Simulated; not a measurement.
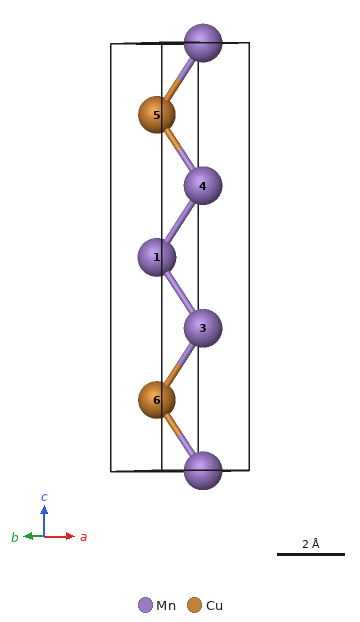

The structure (ball-and-stick view of the cell of the calculation, seen at an oblique angle; atoms are numbered from 1 in the order of the input). An atom can appear more than once, as a periodic image.

## Mn₂Cu: single-point calculation (part 1 of 2)

System: Mn₂Cu (P-6m2, 6 atoms in the cell).
Method: DFT PBE, scalar-relativistic, plane waves, PAW, spin-polarised.

The structure was made by a generator, so it may or may not be a known phase. Figures and captions count atoms from 1; the log counts them from 0 in places.

### The input
```yaml
crystal:
  lattice:
    - [2.63565481, 0.0, 0.0]
    - [-1.3178274, 2.28254402, 0.0]
    - [0.0, 0.0, 12.83423252]
  atoms:
    - { symbol: Mn, position: [0.33333333, 0.66666667, 0.5], spin: 4.0 }
    - { symbol: Mn, position: [0.66666667, 0.33333333, 0.0], spin: 4.0 }
    - { symbol: Mn, position: [0.66666667, 0.33333333, 0.33333333], spin: 4.0 }
    - { symbol: Mn, position: [0.66666667, 0.33333333, 0.66666667], spin: 4.0 }
    - { symbol: Cu, position: [0.33333333, 0.66666667, 0.83333333] }
    - { symbol: Cu, position: [0.33333333, 0.66666667, 0.16666667] }
basis:
  ecutwfc: 420
kpoints:
  mp_grid: { grid: [6, 6, 2] }
hamiltonian:
  xc: pbe
scf:
  occupations: { method: gaussian, width: 0.1 }
  lower_state_search: "off"
output:
  forces: true
  stress: true
  eigenvalues: true
  populations: true
magnetization:
  spin_polarized: true
```

Hardware: 4 threads of Intel Xeon @ 2.50GHz (Skylake/Cascade Lake), 189 GiB of memory available, shared host.

Launched with:
```bash
dft run input.yaml --threads 4 --pin off --max-ram 8192MiB --backend cpu --events-out ev --progress --plain --runs-dir out
```

### What the program printed
```
Engine: dft, x86_64-unknown-linux-gnu
Pseudopotentials: kind: paw
Pseudopotential: Mn, paw, valence charge 15, recommended cutoff 420 eV (normal), Mn.paw
Pseudopotential: Cu, paw, valence charge 19, recommended cutoff 420 eV (normal), Cu.paw
Functional definition: PBE
  parameter kappa = 0.804
  parameter beta = 0.06672455060314922
  exchange = pbe_x(kappa = kappa, mu = beta*pi^2/3)
  correlation = pbe_c(beta = beta)
Crystal: 6 atoms, lattice volume = 77.211 Å³
Basis set: ecut = 420 eV, 1537 PW (Γ), exchange–correlation on 36×36×180 points (8 copies of the dense FFT grid, shifted against one another)
Bands: 69, of which v1, the nominal top of the filled ones, is band 49 counted from 1 (48 counted from 0)
Symmetry: 12 space group operations
Space group: P-6m2 (ITA 187), of the structure as read, at distance tolerance 4.3e-5 Å
Magnetic group: BNS 187.209 (UNI 1439), of the structure as read, at distance tolerance 4.3e-5 Å
k-points: 14 of 72 (time reversal used)
Non-local potential: Mn, projectors of the file, l = 0: 3, l = 1: 2, l = 2: 3, l = 3: 1
Non-local potential: Cu, projectors of the file, l = 0: 3, l = 1: 2, l = 2: 3, l = 3: 1
PAW form: soft (Blöchl's): semilocal exchange-correlation on the pseudo side does not see the compensation charge
PAW one-centre angular grid: Mn, 590 points (default); XC on 64 Gauss nodes
PAW one-centre angular grid: Cu, 590 points (default); XC on 64 Gauss nodes
Initial density: superposition of atomic densities (chi_scale 0.1, normalization cell)
Starting moments: Σ|m| = 16 μB on 4 of 6 sites
Initial wavefunctions: pseudopotential atomic-orbital guess
Functional: x = pbe(κ = 0.804, μ = 0.2195149727645171), c = pbe(β = 0.06672455060314922)
SCF iter   1: F=—  HF=-28862.561310 eV  |F-HF|=—  |Δ(HF+E_count)|=         —  Δρ=5.07e-1 (↑4.55e-1 ↓5.07e-1)  dr2=1.18e3  dr2_m=1.15e1  M=7.431 μB ∫|m|=8.923 μB  β_m=0.30  ethr=3.10e-3  ⟨swp⟩=5.6  Hψ=6208  notcnv=0  defer=34
preconditioner: auto → Kerker (q_TF=auto, 2.839 Å⁻¹)  [metal: Δε(μ)=0.007 eV  Ē_g=8.165 eV  σ=0.100 eV  W_gap=0.04  n_scr=28 (ndim 8)  ℏωp=29.9 eV  f_vac=0.000  D(μ)=9.87/eV (n_scr^D=138)]
spin=Collinear: Kerker preconditioning applied to the charge; magnetization (m = ρ↑ − ρ↓) channel mixes plain (no charge-response kernel on spin).
SCF iter   2: F=—  HF=-28883.787064 eV  |F-HF|=—  |Δ(HF+E_count)|=    2.12e1  Δρ=3.43e-1 (↑3.43e-1 ↓2.17e-1)  dr2=1.83e2  dr2_m=1.10e1  M=9.751 μB ∫|m|=10.103 μB  β_m=0.30  ethr=3.10e-3  ⟨swp⟩=4.1  Hψ=6752  notcnv=0  defer=216
SCF iter   3: F=—  HF=-28847.891760 eV  |F-HF|=—  |Δ(HF+E_count)|=    3.59e1  Δρ=1.54e-1 (↑1.54e-1 ↓1.05e-1)  dr2=3.58e1  dr2_m=1.86e0  M=13.015 μB ∫|m|=13.147 μB  β_m=0.30  ethr=3.10e-3  ⟨swp⟩=3.8  Hψ=5036  notcnv=0  defer=224
SCF iter   4: F=—  HF=-28843.584515 eV  |F-HF|=—  |Δ(HF+E_count)|=    4.31e0  Δρ=1.02e-1 (↑1.02e-1 ↓5.47e-2)  dr2=1.16e1  dr2_m=1.89e0  M=12.613 μB ∫|m|=12.846 μB  β_m=0.30  ethr=3.10e-3  ⟨swp⟩=3.0  Hψ=4248  notcnv=0  defer=214
SCF iter   5: F=—  HF=-28843.414449 eV  |F-HF|=—  |Δ(HF+E_count)|=   1.70e-1  Δρ=4.72e-2 (↑1.43e-2 ↓4.72e-2)  dr2=7.10e0  dr2_m=4.67e-1  M=13.893 μB ∫|m|=14.150 μB  β_m=0.30  ethr=3.10e-3  ⟨swp⟩=3.0  Hψ=4195  notcnv=0  defer=222
SCF iter   6: F=—  HF=-28843.238505 eV  |F-HF|=—  |Δ(HF+E_count)|=   1.76e-1  Δρ=3.80e-2 (↑3.80e-2 ↓2.92e-2)  dr2=8.25e-1  dr2_m=6.12e-1  M=13.483 μB ∫|m|=13.778 μB  β_m=0.30  ethr=3.10e-3  ⟨swp⟩=2.0  Hψ=2922  notcnv=0  defer=215
SCF iter   7: F=—  HF=-28843.364407 eV  |F-HF|=—  |Δ(HF+E_count)|=   1.26e-1  Δρ=4.34e-2 (↑4.34e-2 ↓2.77e-2)  dr2=1.52e0  dr2_m=6.75e-1  M=12.960 μB ∫|m|=13.283 μB  β_m=0.30  ethr=8.42e-4  ⟨swp⟩=2.2  Hψ=2226  notcnv=0  defer=215
Mixer restart at iter 7: flushing history
spin-set hold released at iteration 7 (the charge has settled, or the pull on large starting moments outlasts its swing): the magnetisation degrees of freedom join the quasi-Newton model from the next iteration; the mixer history was flushed
SCF iter   8: F=—  HF=-28843.315479 eV  |F-HF|=—  |Δ(HF+E_count)|=   4.89e-2  Δρ=2.36e-2 (↑1.72e-2 ↓2.36e-2)  dr2=2.07e-1  dr2_m=2.69e-1  M=13.089 μB ∫|m|=13.422 μB  β_m=0.36  ethr=8.42e-4  ⟨swp⟩=2.1  Hψ=2997  notcnv=0  defer=215
SCF iter   9: F=—  HF=-28843.357448 eV  |F-HF|=—  |Δ(HF+E_count)|=   4.20e-2  Δρ=2.54e-2 (↑2.54e-2 ↓2.01e-2)  dr2=6.35e-1  dr2_m=3.28e-1  M=12.628 μB ∫|m|=12.993 μB  β_m=0.37  ethr=2.11e-4  ⟨swp⟩=2.1  Hψ=2878  notcnv=0  defer=215
SCF iter  10: F=—  HF=-28843.487131 eV  |F-HF|=—  |Δ(HF+E_count)|=   1.30e-1  Δρ=2.48e-2 (↑2.48e-2 ↓1.58e-2)  dr2=1.79e0  dr2_m=9.36e-2  M=12.625 μB ∫|m|=12.972 μB  β_m=0.19  ethr=2.11e-4  ⟨swp⟩=2.2  Hψ=2875  notcnv=0  defer=215
SCF iter  11: F=—  HF=-28843.443455 eV  |F-HF|=—  |Δ(HF+E_count)|=   4.37e-2  Δρ=1.00e-2 (↑8.08e-3 ↓1.00e-2)  dr2=6.70e-2  dr2_m=4.49e-2  M=12.235 μB ∫|m|=12.619 μB  β_m=0.42  ethr=2.11e-4  ⟨swp⟩=2.1  Hψ=2964  notcnv=0  defer=215
SCF iter  12: F=—  HF=-28843.469693 eV  |F-HF|=—  |Δ(HF+E_count)|=   2.62e-2  Δρ=7.90e-3 (↑7.90e-3 ↓6.44e-3)  dr2=1.20e-1  dr2_m=1.55e-2  M=11.683 μB ∫|m|=12.082 μB  β_m=0.48  ethr=6.83e-5  ⟨swp⟩=2.1  Hψ=2837  notcnv=0  defer=215
SCF iter  13: F=—  HF=-28843.462164 eV  |F-HF|=—  |Δ(HF+E_count)|=   7.53e-3  Δρ=6.00e-3 (↑4.67e-3 ↓6.00e-3)  dr2=5.27e-2  dr2_m=1.24e-2  M=11.386 μB ∫|m|=11.774 μB  β_m=0.74  ethr=6.83e-5  ⟨swp⟩=2.1  Hψ=2608  notcnv=0  defer=215
SCF iter  14: F=—  HF=-28843.471283 eV  |F-HF|=—  |Δ(HF+E_count)|=   9.12e-3  Δρ=6.02e-3 (↑6.02e-3 ↓4.41e-3)  dr2=8.98e-2  dr2_m=1.12e-2  M=11.293 μB ∫|m|=11.673 μB  β_m=0.87  ethr=5.38e-5  ⟨swp⟩=1.0  Hψ=1881  notcnv=0  defer=215
SCF iter  15: F=—  HF=-28843.476005 eV  |F-HF|=—  |Δ(HF+E_count)|=   4.72e-3  Δρ=5.49e-3 (↑5.49e-3 ↓3.89e-3)  dr2=4.42e-2  dr2_m=9.86e-3  M=11.215 μB ∫|m|=11.589 μB  β_m=0.55  ethr=5.38e-5  ⟨swp⟩=2.0  Hψ=2410  notcnv=0  defer=215
SCF iter  16: F=—  HF=-28843.478975 eV  |F-HF|=—  |Δ(HF+E_count)|=   2.97e-3  Δρ=5.66e-3 (↑2.44e-3 ↓5.66e-3)  dr2=1.23e-1  dr2_m=7.74e-3  M=11.098 μB ∫|m|=11.459 μB  β_m=0.47  ethr=4.51e-5  ⟨swp⟩=2.1  Hψ=2495  notcnv=0  defer=216
SCF iter  17: F=—  HF=-28843.485102 eV  |F-HF|=—  |Δ(HF+E_count)|=   6.13e-3  Δρ=7.90e-3 (↑2.39e-3 ↓7.90e-3)  dr2=3.32e-1  dr2_m=1.13e-2  M=10.971 μB ∫|m|=11.330 μB  β_m=0.47  ethr=4.51e-5  ⟨swp⟩=1.5  Hψ=2006  notcnv=0  defer=216  recentre
SCF iter  18: F=—  HF=-28843.483285 eV  |F-HF|=—  |Δ(HF+E_count)|=   1.82e-3  Δρ=6.34e-3 (↑1.58e-3 ↓6.34e-3)  dr2=1.84e-1  dr2_m=8.66e-3  M=10.955 μB ∫|m|=11.317 μB  β_m=0.18  ethr=4.51e-5  ⟨swp⟩=1.0  Hψ=1757  notcnv=0  defer=216
SCF iter  19: F=—  HF=-28843.485825 eV  |F-HF|=—  |Δ(HF+E_count)|=   2.54e-3  Δρ=4.58e-3 (↑3.01e-3 ↓4.58e-3)  dr2=3.37e-2  dr2_m=9.35e-3  M=10.773 μB ∫|m|=11.140 μB  β_m=0.73  ethr=4.51e-5  ⟨swp⟩=1.1  Hψ=1719  notcnv=0  defer=216
SCF iter  20: F=—  HF=-28843.503975 eV  |F-HF|=—  |Δ(HF+E_count)|=   1.81e-2  Δρ=6.78e-3 (↑6.76e-3 ↓6.78e-3)  dr2=4.81e-2  dr2_m=2.98e-2  M=10.246 μB ∫|m|=10.621 μB  β_m=0.87  ethr=3.44e-5  ⟨swp⟩=1.6  Hψ=2479  notcnv=0  defer=216
SCF iter  21: F=—  HF=-28843.486365 eV  |F-HF|=—  |Δ(HF+E_count)|=   1.76e-2  Δρ=5.08e-3 (↑3.31e-3 ↓5.08e-3)  dr2=5.40e-2  dr2_m=1.08e-2  M=10.769 μB ∫|m|=11.140 μB  β_m=0.93  ethr=3.44e-5  ⟨swp⟩=1.7  Hψ=2531  notcnv=0  defer=216
SCF iter  22: F=—  HF=-28843.501502 eV  |F-HF|=—  |Δ(HF+E_count)|=   1.51e-2  Δρ=1.20e-2 (↑1.20e-2 ↓4.00e-3)  dr2=1.49e-1  dr2_m=3.78e-2  M=10.299 μB ∫|m|=10.684 μB  β_m=0.97  ethr=3.44e-5  ⟨swp⟩=1.6  Hψ=2333  notcnv=0  defer=217  recentre
SCF iter  23: F=—  HF=-28843.489346 eV  |F-HF|=—  |Δ(HF+E_count)|=   1.22e-2  Δρ=5.16e-3 (↑5.16e-3 ↓4.31e-3)  dr2=4.00e-3  dr2_m=1.53e-2  M=10.629 μB ∫|m|=11.006 μB  β_m=0.98  ethr=3.44e-5  ⟨swp⟩=1.7  Hψ=2162  notcnv=0  defer=217
SCF iter  24: F=—  HF=-28843.484569 eV  |F-HF|=—  |Δ(HF+E_count)|=   4.78e-3  Δρ=5.64e-3 (↑1.73e-3 ↓5.64e-3)  dr2=1.41e-1  dr2_m=6.59e-3  M=10.899 μB ∫|m|=11.269 μB  β_m=0.37  ethr=4.08e-6  ⟨swp⟩=2.2  Hψ=2735  notcnv=0  defer=217  recentre
SCF iter  25: F=—  HF=-28843.484695 eV  |F-HF|=—  |Δ(HF+E_count)|=   1.26e-4  Δρ=3.90e-3 (↑3.49e-3 ↓3.90e-3)  dr2=7.40e-3  dr2_m=9.23e-3  M=10.791 μB ∫|m|=11.163 μB  β_m=0.98  ethr=4.08e-6  ⟨swp⟩=2.0  Hψ=2344  notcnv=0  defer=217
SCF iter  26: F=—  HF=-28843.476973 eV  |F-HF|=—  |Δ(HF+E_count)|=   7.72e-3  Δρ=4.08e-3 (↑4.08e-3 ↓2.97e-3)  dr2=4.18e-3  dr2_m=7.75e-3  M=11.081 μB ∫|m|=11.452 μB  β_m=1.00  ethr=4.08e-6  ⟨swp⟩=2.1  Hψ=3242  notcnv=0  defer=217
SCF iter  27: F=—  HF=-28843.472976 eV  |F-HF|=—  |Δ(HF+E_count)|=   4.00e-3  Δρ=4.30e-3 (↑4.30e-3 ↓2.99e-3)  dr2=1.47e-2  dr2_m=7.74e-3  M=11.268 μB ∫|m|=11.636 μB  β_m=0.09  ethr=4.08e-6  ⟨swp⟩=2.0  Hψ=2859  notcnv=0  defer=217
SCF iter  28: F=—  HF=-28843.475109 eV  |F-HF|=—  |Δ(HF+E_count)|=   2.13e-3  Δρ=3.50e-3 (↑2.03e-3 ↓3.50e-3)  dr2=1.91e-2  dr2_m=5.05e-3  M=11.209 μB ∫|m|=11.577 μB  β_m=0.85  ethr=4.08e-6  ⟨swp⟩=2.2  Hψ=2780  notcnv=0  defer=217
SCF iter  29: F=—  HF=-28843.470457 eV  |F-HF|=—  |Δ(HF+E_count)|=   4.65e-3  Δρ=6.86e-3 (↑6.86e-3 ↓2.52e-3)  dr2=5.43e-2  dr2_m=1.25e-2  M=11.344 μB ∫|m|=11.711 μB  β_m=0.92  ethr=4.08e-6  ⟨swp⟩=2.1  Hψ=3258  notcnv=0  defer=217  recentre
SCF iter  30: F=—  HF=-28843.484921 eV  |F-HF|=—  |Δ(HF+E_count)|=   1.45e-2  Δρ=1.02e-2 (↑1.02e-2 ↓3.45e-3)  dr2=1.49e-1  dr2_m=2.27e-2  M=10.780 μB ∫|m|=11.159 μB  β_m=0.96  ethr=4.08e-6  ⟨swp⟩=2.2  Hψ=3400  notcnv=0  defer=216
SCF iter  31: F=—  HF=-28843.486303 eV  |F-HF|=—  |Δ(HF+E_count)|=   1.38e-3  Δρ=9.59e-3 (↑9.59e-3 ↓3.61e-3)  dr2=9.42e-2  dr2_m=2.29e-2  M=10.781 μB ∫|m|=11.157 μB  β_m=0.04  ethr=4.08e-6  ⟨swp⟩=2.0  Hψ=2672  notcnv=0  defer=216
SCF iter  32: F=—  HF=-28843.485848 eV  |F-HF|=—  |Δ(HF+E_count)|=   4.55e-4  Δρ=5.91e-3 (↑5.91e-3 ↓3.76e-3)  dr2=7.04e-3  dr2_m=1.54e-2  M=10.741 μB ∫|m|=11.119 μB  β_m=0.70  ethr=4.08e-6  ⟨swp⟩=2.0  Hψ=3194  notcnv=0  defer=216
SCF iter  33: F=—  HF=-28843.479586 eV  |F-HF|=—  |Δ(HF+E_count)|=   6.26e-3  Δρ=4.83e-3 (↑4.83e-3 ↓2.78e-3)  dr2=6.54e-3  dr2_m=9.81e-3  M=10.955 μB ∫|m|=11.327 μB  β_m=0.71  ethr=4.08e-6  ⟨swp⟩=2.2  Hψ=2780  notcnv=0  defer=216
SCF iter  34: F=—  HF=-28843.486743 eV  |F-HF|=—  |Δ(HF+E_count)|=   7.16e-3  Δρ=5.79e-3 (↑5.79e-3 ↓3.84e-3)  dr2=5.94e-3  dr2_m=1.56e-2  M=10.685 μB ∫|m|=11.062 μB  β_m=0.92  ethr=4.08e-6  ⟨swp⟩=2.2  Hψ=3118  notcnv=0  defer=216
SCF iter  35: F=—  HF=-28843.491896 eV  |F-HF|=—  |Δ(HF+E_count)|=   5.15e-3  Δρ=5.97e-3 (↑5.97e-3 ↓5.19e-3)  dr2=2.04e-2  dr2_m=1.78e-2  M=10.612 μB ∫|m|=10.992 μB  β_m=0.18  ethr=4.08e-6  ⟨swp⟩=2.0  Hψ=2491  notcnv=0  defer=216
SCF iter  36: F=—  HF=-28843.486157 eV  |F-HF|=—  |Δ(HF+E_count)|=   5.74e-3  Δρ=5.40e-3 (↑5.40e-3 ↓4.29e-3)  dr2=1.50e-2  dr2_m=1.42e-2  M=10.773 μB ∫|m|=11.150 μB  β_m=0.31  ethr=4.08e-6  ⟨swp⟩=2.0  Hψ=3338  notcnv=0  defer=216
SCF iter  37: F=—  HF=-28843.479352 eV  |F-HF|=—  |Δ(HF+E_count)|=   6.80e-3  Δρ=3.78e-3 (↑3.78e-3 ↓2.98e-3)  dr2=1.25e-3  dr2_m=7.80e-3  M=10.975 μB ∫|m|=11.346 μB  β_m=0.88  ethr=4.08e-6  ⟨swp⟩=1.9  Hψ=2838  notcnv=0  defer=216
SCF iter  38: F=—  HF=-28843.470042 eV  |F-HF|=—  |Δ(HF+E_count)|=   9.31e-3  Δρ=5.25e-3 (↑5.25e-3 ↓2.52e-3)  dr2=1.30e-2  dr2_m=9.98e-3  M=11.357 μB ∫|m|=11.723 μB  β_m=0.77  ethr=1.27e-6  ⟨swp⟩=2.4  Hψ=3391  notcnv=0  defer=216
SCF iter  39: F=—  HF=-28843.471520 eV  |F-HF|=—  |Δ(HF+E_count)|=   1.48e-3  Δρ=6.40e-3 (↑6.40e-3 ↓2.89e-3)  dr2=4.11e-2  dr2_m=1.08e-2  M=11.333 μB ∫|m|=11.700 μB  β_m=0.89  ethr=1.27e-6  ⟨swp⟩=2.0  Hψ=2540  notcnv=0  defer=216
SCF iter  40: F=—  HF=-28843.468714 eV  |F-HF|=—  |Δ(HF+E_count)|=   2.81e-3  Δρ=5.72e-3 (↑5.72e-3 ↓2.99e-3)  dr2=2.59e-2  dr2_m=1.10e-2  M=11.434 μB ∫|m|=11.799 μB  β_m=0.43  ethr=1.27e-6  ⟨swp⟩=2.0  Hψ=2957  notcnv=0  defer=216
SCF iter  41: F=—  HF=-28843.471211 eV  |F-HF|=—  |Δ(HF+E_count)|=   2.50e-3  Δρ=5.19e-3 (↑5.19e-3 ↓2.58e-3)  dr2=1.89e-2  dr2_m=9.37e-3  M=11.314 μB ∫|m|=11.681 μB  β_m=0.32  ethr=1.27e-6  ⟨swp⟩=2.0  Hψ=2780  notcnv=0  defer=216
SCF iter  42: F=—  HF=-28843.474112 eV  |F-HF|=—  |Δ(HF+E_count)|=   2.90e-3  Δρ=4.34e-3 (↑4.34e-3 ↓2.56e-3)  dr2=7.18e-3  dr2_m=7.76e-3  M=11.184 μB ∫|m|=11.552 μB  β_m=0.44  ethr=1.27e-6  ⟨swp⟩=2.1  Hψ=2822  notcnv=0  defer=216
```

Time and hardware: the PBE single point behind this (6 atoms in its input) took 78 s of wall time on 4 threads of Intel Xeon at 2.5 GHz (Skylake/Cascade Lake). The machine was shared, so the time is rough. The program was a development build.
